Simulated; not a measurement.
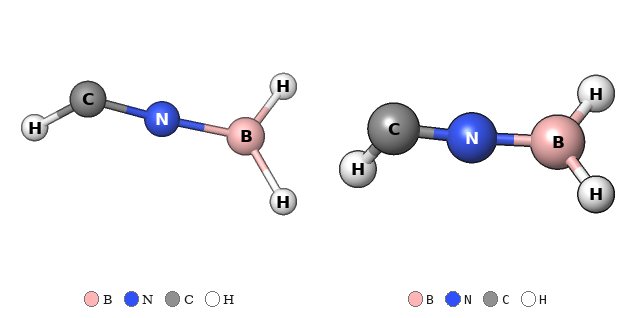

Figure made from data computed with an electronic-structure code.

Two views of one molecule.

Charge −1, singlet.

Identify the structure.

Formula CH₃BN⁻. This geometry has Cs symmetry. Coordination: 1 B trigonal planar; 1 N linear; 1 C bent.

The PBE0-D4/def2-TZVPD run behind this (6 atoms in its input) needed 12 s of wall time on 2 threads of Arm Neoverse V2. The host was shared, and the program was a development build.
